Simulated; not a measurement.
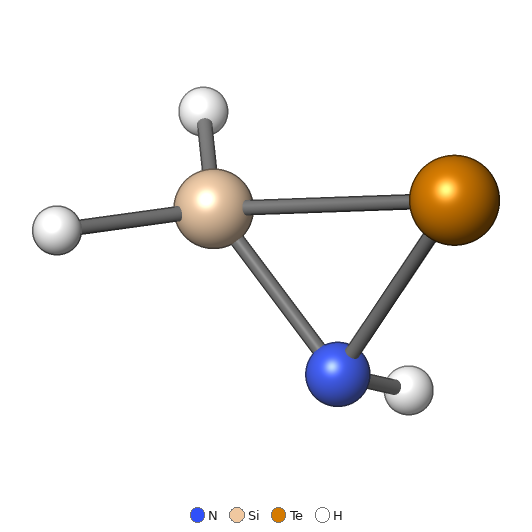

The picture shows a molecular structure as a ball-and-stick model.

Computed geometry: PBE0-D4/def2-TZVP optimisation. No frequency run is at hand to confirm it as a minimum.

Q: Which formula does it have?

A: H3NSiTe, 6 atoms: 3 hydrogen, 1 nitrogen, 1 silicon and 1 tellurium.

Q: Name functional groups in it.

A: Among them: Si–H bond, Si–N bond.

Q: How many atoms are distinct by symmetry?

A: 6: 1 N, 1 Si, 1 Te, 1 H, 1 H, 1 H.

Timing: the PBE0-D4/def2-TZVP relaxation behind this (6 atoms in its input) took 22 s of wall time on 2 threads of Arm Neoverse V2. The host was shared, and the program was a development build.
